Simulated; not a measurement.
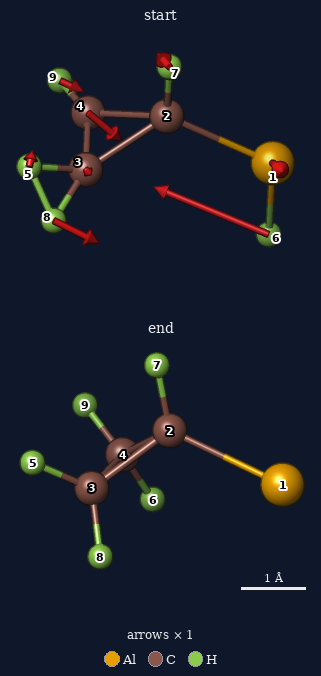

The structure of C3H5Al before (top) and after (bottom) a relaxation, at one scale. The red arrows give the displacements, at their true length.

Style: ball-and-stick. Shown at a tilt.



Method: RKS PBE-D4/def2-SVP. Set-up: force threshold 0.03 eV/Å; at most 250 steps.

**What changed between the two?**

The energy falls by 148.8 kcal/mol in 20 geometry steps. The largest force component goes from 5.9 to 0.015 eV/Å. H6 moves most after the best rigid fit: 1.99 Å. Largest moves by element: H 1.99 Å, Al 1.00 Å, C 0.78 Å. Among the contacts that change: C4–H6 3.550 → 1.107 Å, Al1–H6 1.592 → 3.055 Å, H5–H8 0.938 → 1.842 Å, C3–C4 1.278 → 1.497 Å. New bonds form, among them: C4–H6 (3.55 → 1.11 Å). Bonds break, among them: Al1–H6 (1.59 → 3.05 Å). Among the angles between lasting bonds that change: H5–C3–H8 52.1° → 113.0°, C4–C3–H8 150.8° → 118.1°, C3–C4–H9 150.8° → 118.7°.

Timing: the run behind this (9 atoms in its input) needed 14 s of wall time on 2 threads of AMD EPYC 9R45. Launch command: `dft run in.yaml --threads 2 --pin off --events-out ev --progress --plain --max-ram 4352MiB`. The host was shared, so the time is rough. The program was a development build.
